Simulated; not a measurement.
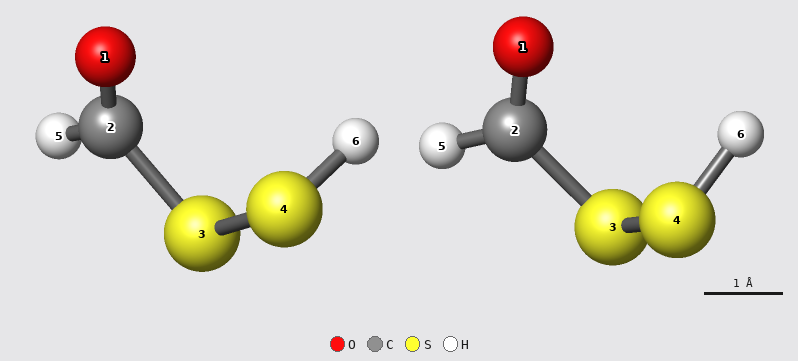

Two geometries of CH$_{2}$OS$_{2}$ (coarse preliminary run), drawn at one scale. One is the start of a relaxation, the other its converged end. A ball-and-stick model, seen at a tilt.

These are results of RKS PBE-D4/def2-SVP, not measurements. (force threshold 0.03 eV/Å; at most 200 steps)

### Which one is relaxed?

The left one is the relaxed one. The start comes from a force field. The largest move after the best rigid fit is that of H5, 0.39 Å. By element the largest moves are H 0.39 Å, O 0.35 Å, S 0.24 Å, C 0.08 Å. Among the contacts that change: S3–S4 2.006 → 2.085 Å, O1–C2 1.230 → 1.204 Å, C2–S3 1.787 → 1.811 Å, S4–H6 1.390 → 1.368 Å. Among the angles between lasting bonds that change: S3–C2–H5 114.8° → 107.8°, O1–C2–H5 119.1° → 125.0°, S3–S4–H6 98.9° → 96.9°. Among other motions, groups turn about C2–S3 by about 30°. Over 7 accepted moves (8 points after the start) the energy falls by 0.287 eV. The largest force component goes from 2.1 to 0.016 eV/Å. The line search rejected the trial step at point 1 of the run, counted from 0.

Timing: the run behind this (6 atoms in its input) took 9 s of wall time on 2 threads of Arm Neoverse V2. Command: `dft run in.yaml --threads 2 --pin off --events-out ev --progress --plain --max-ram 4352MiB`. The host was shared, and the program was a development build.
